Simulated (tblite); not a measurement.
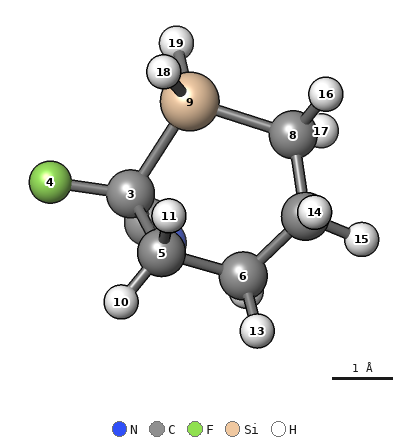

*The input geometry (ball-and-stick view, seen at a tilt; atoms are numbered from 1 in the order of the input).*

**Geometry relaxation, with input and output: C6H10FNSi**

The run: geometry relaxation of C6H10FNSi. Method and program: GFN2-xTB geometry optimisation, gas phase (tblite 0.8.0).

It belongs to a series of runs on one base structure; here: CH2 inserted into a C-Si bond.

Output
```
step      E/eV     max force
  0    -742.09482    3.093
  1    -742.11093    6.989
  2    -742.32901    1.014
  3    -742.37283    0.502
  4    -742.40753    0.453
  5    -742.45415    0.309
  6    -742.46370    0.305
  7    -742.47428    0.258
  8    -742.48518    0.323
  9    -742.49979    0.344
 10    -742.51202    0.262
 11    -742.52339    0.333
 12    -742.53504    0.315
 13    -742.54869    0.377
 14    -742.56275    0.401
 15    -742.57533    0.340
 16    -742.58666    0.319
 17    -742.59840    0.327
 18    -742.60932    0.282
 19    -742.61702    0.204
 20    -742.62210    0.198
 21    -742.62739    0.197
 22    -742.63511    0.257
 23    -742.64398    0.253
 24    -742.65126    0.184
 25    -742.65624    0.169
 26    -742.66061    0.146
 27    -742.66577    0.173
 28    -742.67083    0.166
 29    -742.67449    0.133
 30    -742.67695    0.140
 31    -742.67914    0.113
 32    -742.68146    0.123
 33    -742.68368    0.102
 34    -742.68540    0.084
 35    -742.68656    0.107
 36    -742.68780    0.083
 37    -742.68913    0.077
 38    -742.69016    0.062
 39    -742.69087    0.060
 40    -742.69138    0.060
 41    -742.69180    0.047
 42    -742.69213    0.040
 43    -742.69234    0.027
 44    -742.69247    0.023
 45    -742.69256    0.023
 46    -742.69264    0.020
 47    -742.69270    0.017
 48    -742.69274    0.019
 49    -742.69277    0.017
 50    -742.69280    0.011
 51    -742.69283    0.013
 52    -742.69285    0.012
 53    -742.69287    0.014
 54    -742.69288    0.009
```

Trajectory as extended XYZ (Å, eV, eV/Å), 6 of the 55 frames kept, from step=0 to step=54
```
19
Properties=species:S:1:pos:R:3:forces:R:3 step=0 energy=-742.09482
N    -1.4566    1.5230   -2.2096   -1.4210   0.0530  -1.8350
C    -0.7217    1.5195   -1.3551    1.9770   0.2360   2.3670
C     0.2543    1.4935   -0.2502   -1.3950   0.1220  -0.6890
F     0.7687    2.7608   -0.1209    0.2760   0.4360   0.2240
C    -0.4068    0.9778    1.0402    1.0920   0.0840  -0.6590
C    -1.2371   -0.2140    0.6323   -1.4210  -0.0670   1.7800
C    -0.4313   -1.4734    0.4901   -1.0840  -1.4150   0.3740
C     0.6922   -1.4261   -0.4872    0.5320  -1.5710  -0.9460
Si    1.5637    0.1912   -0.6268    1.5380   0.5300  -0.4680
H    -0.9593    1.7597    1.5616    0.0420  -0.0990  -0.0540
H     0.4444    0.5892    1.6365   -0.6530   0.4990   0.3930
H    -1.8512   -0.0327   -0.2532    0.1520   0.0250   0.1500
H    -1.9373   -0.3813    1.4979    0.1980  -0.0310  -0.7670
H    -0.0288   -1.8249    1.4547   -0.3240   0.3600  -0.0840
H    -1.1551   -2.2509    0.1394    0.4600   0.2310   0.4360
H     1.4291   -2.1996   -0.1619   -0.4380   0.3650  -0.6180
H     0.3000   -1.7237   -1.4838    0.3970   0.0980   0.4340
H     2.5716    0.3030    0.4316    0.0600   0.1330   0.0330
H     2.1514    0.4182   -1.9429    0.0120   0.0120  -0.0710
19
Properties=species:S:1:pos:R:3:forces:R:3 step=11 energy=-742.52339
N    -1.4141    1.5878   -2.2355    0.0990   0.0750  -0.0230
C    -0.6821    1.5717   -1.3545   -0.1000  -0.0280   0.0760
C     0.2481    1.4660   -0.2632    0.0690   0.0820  -0.0390
F     0.8014    2.7288   -0.0360    0.1410   0.0340   0.0170
C    -0.4119    0.9703    1.0265   -0.0400   0.0190  -0.1880
C    -1.2755   -0.2495    0.6972   -0.0090  -0.0240   0.1160
C    -0.4521   -1.5314    0.5199    0.0150   0.0040  -0.0110
C     0.6889   -1.4656   -0.5175    0.0040  -0.0530  -0.0430
Si    1.6324    0.1819   -0.6782    0.0060  -0.0350   0.0610
H    -1.0101    1.7860    1.4487   -0.0260  -0.1490  -0.0170
H     0.3846    0.7176    1.7441   -0.3170   0.0520  -0.0870
H    -1.8746   -0.0371   -0.1955    0.1580  -0.0970   0.0490
H    -1.9866   -0.4086    1.5101    0.0220  -0.0700   0.0700
H    -0.0512   -1.8089    1.4997    0.1640   0.1270  -0.0740
H    -1.1300   -2.3435    0.2387    0.0110   0.0710  -0.0380
H     1.4016   -2.2613   -0.2937   -0.0160  -0.0120   0.0370
H     0.3073   -1.7110   -1.5118   -0.1960   0.0530   0.0480
H     2.6067    0.3867    0.3945    0.0770  -0.0060   0.0060
H     2.2075    0.4291   -2.0008   -0.0610  -0.0430   0.0400
19
Properties=species:S:1:pos:R:3:forces:R:3 step=22 energy=-742.63511
N    -1.2875    1.7561   -2.2646    0.0920   0.0170   0.0480
C    -0.5908    1.6560   -1.3607   -0.2100  -0.0100  -0.1370
C     0.2761    1.4482   -0.2395    0.1600   0.0330   0.0770
F     0.9359    2.6492    0.0481   -0.0230   0.0960   0.0720
C    -0.5156    0.9986    0.9900    0.1000  -0.0660   0.0120
C    -1.2655   -0.2989    0.7139   -0.1480  -0.1240   0.1690
C    -0.3775   -1.5307    0.5747   -0.0160  -0.2240   0.0170
C     0.6496   -1.4728   -0.5570    0.0680  -0.2000  -0.1430
Si    1.6426    0.1428   -0.6609    0.0510  -0.0050  -0.0440
H    -1.2311    1.7758    1.2677    0.0130   0.0700   0.0150
H     0.1798    0.8584    1.8282   -0.0830   0.0650  -0.1360
H    -1.8837   -0.1915   -0.1797    0.0450   0.0640  -0.0570
H    -1.9418   -0.4850    1.5546   -0.0280   0.0510  -0.0490
H     0.1395   -1.7251    1.5177   -0.0020   0.1190   0.0240
H    -1.0382   -2.3867    0.3883    0.0950   0.0340   0.0950
H     1.3140   -2.3355   -0.4524   -0.0070   0.1010  -0.0380
H     0.1277   -1.6201   -1.5095    0.0250   0.1010   0.0440
H     2.6843    0.4040    0.3401   -0.0920  -0.1340   0.0200
H     2.1724    0.3666   -2.0064   -0.0400   0.0120   0.0090
19
Properties=species:S:1:pos:R:3:forces:R:3 step=32 energy=-742.68146
N    -1.2068    1.8536   -2.2918    0.0340  -0.0030   0.0340
C    -0.5467    1.7057   -1.3681   -0.0660  -0.0020  -0.0920
C     0.2883    1.4517   -0.2272    0.0120   0.0480   0.0570
F     0.9363    2.6410    0.1292    0.0450   0.0470  -0.0140
C    -0.5581    0.9994    0.9627   -0.0050  -0.0280   0.0800
C    -1.2589   -0.3322    0.7109   -0.0410  -0.0910   0.0470
C    -0.3194   -1.5332    0.6221    0.0720  -0.0920  -0.0010
C     0.6177   -1.4767   -0.5851    0.0090  -0.0700  -0.0950
Si    1.6264    0.1248   -0.6639    0.0540  -0.0550  -0.0540
H    -1.3111    1.7673    1.1678    0.0330  -0.0030   0.0510
H     0.0966    0.9241    1.8383   -0.0540   0.0100  -0.0760
H    -1.8475   -0.2647   -0.2065   -0.0080   0.0190  -0.0370
H    -1.9521   -0.5054    1.5374   -0.0450   0.0070  -0.0180
H     0.2743   -1.5990    1.5373   -0.0220   0.0200   0.0120
H    -0.9228   -2.4462    0.5543    0.0370   0.1040   0.0550
H     1.2787   -2.3476   -0.5777   -0.1000   0.0650   0.0050
H     0.0199   -1.5447   -1.4987   -0.0090  -0.0620   0.0300
H     2.6547    0.2368    0.3707   -0.0070   0.0200   0.0060
H     2.1208    0.3544   -2.0189    0.0620   0.0630   0.0100
19
Properties=species:S:1:pos:R:3:forces:R:3 step=43 energy=-742.69234
N    -1.1874    1.8677   -2.3030   -0.0110   0.0000  -0.0060
C    -0.5432    1.7129   -1.3697    0.0000  -0.0050   0.0050
C     0.2850    1.4518   -0.2233   -0.0270  -0.0030  -0.0020
F     0.9412    2.6374    0.1332    0.0190  -0.0150  -0.0030
C    -0.5661    0.9960    0.9651   -0.0160  -0.0160  -0.0030
C    -1.2617   -0.3391    0.7059    0.0080  -0.0120  -0.0220
C    -0.3012   -1.5255    0.6354    0.0180   0.0130  -0.0040
C     0.5990   -1.4848   -0.6026   -0.0070   0.0100  -0.0060
Si    1.6171    0.1155   -0.6820   -0.0110   0.0030   0.0160
H    -1.3157    1.7638    1.1825    0.0190  -0.0050  -0.0070
H     0.0886    0.9154    1.8363    0.0070  -0.0030   0.0070
H    -1.8285   -0.2784   -0.2269   -0.0040   0.0190  -0.0040
H    -1.9761   -0.5140    1.5136    0.0020   0.0080   0.0040
H     0.3150   -1.5441    1.5371    0.0030  -0.0030   0.0140
H    -0.8876   -2.4479    0.6186    0.0050   0.0070   0.0120
H     1.2522   -2.3572   -0.6025    0.0030  -0.0080   0.0030
H    -0.0286   -1.5679   -1.4923   -0.0020   0.0050  -0.0240
H     2.6276    0.2015    0.3737    0.0020   0.0080   0.0130
H     2.1608    0.4060   -2.0065   -0.0060  -0.0020   0.0070
19
Properties=species:S:1:pos:R:3:forces:R:3 step=54 energy=-742.69288
N    -1.1941    1.8644   -2.3019   -0.0030  -0.0010   0.0030
C    -0.5478    1.7106   -1.3698   -0.0020   0.0010   0.0010
C     0.2822    1.4494   -0.2251    0.0050   0.0010   0.0000
F     0.9465    2.6318    0.1281   -0.0030   0.0010  -0.0010
C    -0.5649    0.9947    0.9657    0.0090   0.0000   0.0000
C    -1.2621   -0.3382    0.7028   -0.0020   0.0020   0.0030
C    -0.3004   -1.5236    0.6339    0.0000  -0.0020   0.0010
C     0.5984   -1.4857   -0.6048    0.0050  -0.0020  -0.0050
Si    1.6161    0.1142   -0.6782   -0.0010   0.0090  -0.0010
H    -1.3104    1.7644    1.1879    0.0030  -0.0020  -0.0020
H     0.0936    0.9091    1.8340   -0.0020   0.0030   0.0030
H    -1.8275   -0.2718   -0.2305   -0.0020  -0.0050  -0.0020
H    -1.9772   -0.5129    1.5099   -0.0010   0.0010  -0.0030
H     0.3168   -1.5383    1.5354    0.0010   0.0010   0.0040
H    -0.8852   -2.4469    0.6236   -0.0010   0.0000  -0.0020
H     1.2511   -2.3587   -0.6036   -0.0020  -0.0040   0.0010
H    -0.0270   -1.5673   -1.4967   -0.0040   0.0030  -0.0020
H     2.6213    0.2056    0.3828   -0.0040   0.0010   0.0010
H     2.1609    0.4085   -2.0010    0.0040  -0.0040   0.0020
```

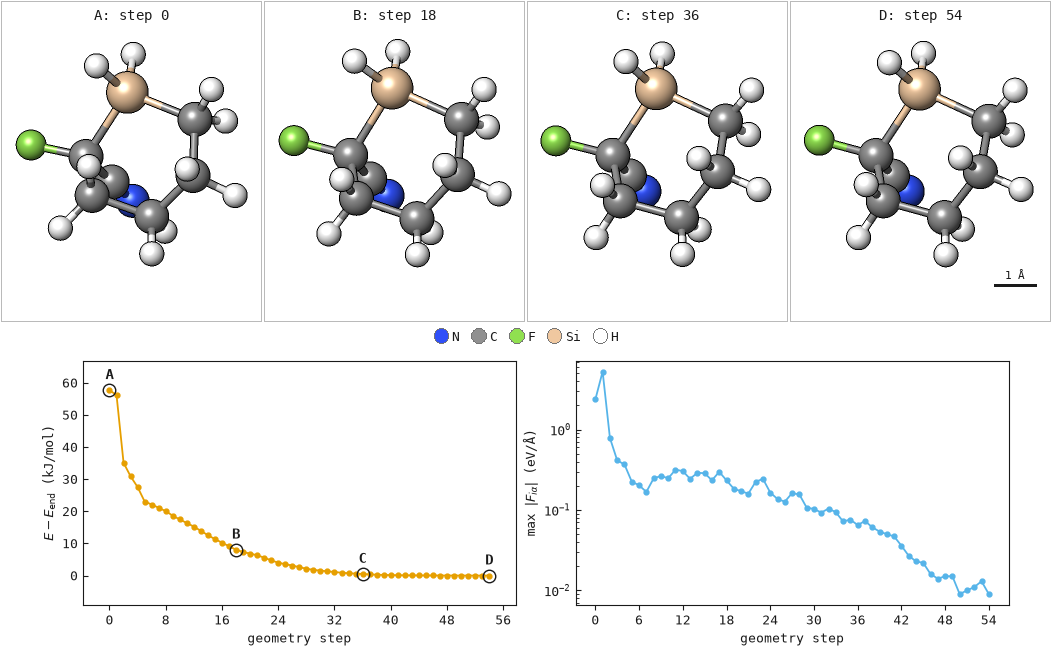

*Frames of the relaxation (ball-and-stick view, seen at a tilt) above the curves, on which the letters mark them (steps are counted from 0).*

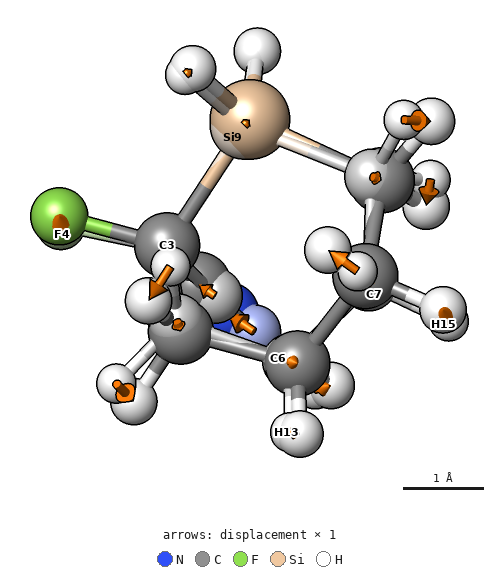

*Start (faint) and end (solid) with the displacements as orange arrows, at true length (ball-and-stick view, seen at a tilt). The two geometries are laid on each other by the best rigid fit.*

H15 moves most after the best rigid fit: 0.59 Å. Largest moves by element: H 0.59 Å, N 0.44 Å, F 0.33 Å, C 0.26 Å, Si 0.11 Å. Distances before and after: C3–Si9 1.885 → 1.941 Å, C8–Si9 1.842 → 1.898 Å, C7–C8 1.490 → 1.531 Å, C2–C3 1.474 → 1.438 Å. Among the angles that change: C5–C3–Si9 103.6° → 111.0°, C3–C5–C6 105.9° → 112.2°, F4–C3–Si9 113.3° → 108.3°. Over 54 geometry steps the energy falls by 57.7 kJ/mol. Largest force component: 2.4 eV/Å at the start, 0.009 eV/Å at the end. (Atoms are counted from 1 in the order of the input.)

This output came from the following input.

The input
```
{"job": {"kind": "relax", "xc": "GFN2-xTB", "basis": "xTB"}, "charge": 0, "multiplicity": 1}
N     -1.456600     1.523000    -2.209600
C     -0.721700     1.519500    -1.355100
C      0.254300     1.493500    -0.250200
F      0.768700     2.760800    -0.120900
C     -0.406800     0.977800     1.040200
C     -1.237100    -0.214000     0.632300
C     -0.431300    -1.473400     0.490100
C      0.692200    -1.426100    -0.487200
Si     1.563700     0.191200    -0.626800
H     -0.959300     1.759700     1.561600
H      0.444400     0.589200     1.636500
H     -1.851200    -0.032700    -0.253200
H     -1.937300    -0.381300     1.497900
H     -0.028800    -1.824900     1.454700
H     -1.155100    -2.250900     0.139400
H      1.429100    -2.199600    -0.161900
H      0.300000    -1.723700    -1.483800
H      2.571600     0.303000     0.431600
H      2.151400     0.418200    -1.942900
```

The first line tells a small driver script what to run in tblite; the rest is the geometry in Å.

Run as:
```bash
OMP_NUM_THREADS=1 python <driver script> task.json out
```

Results in brief

```csv
quantity,value
outcome,converged
total energy,−742.6929 eV
hardware,"1 CPU thread, shared host"
wall time,1.4 s
peak memory,0.18 GiB
```

Hardware: one thread of Intel Xeon at 2.5 GHz. The machine was shared with other jobs.
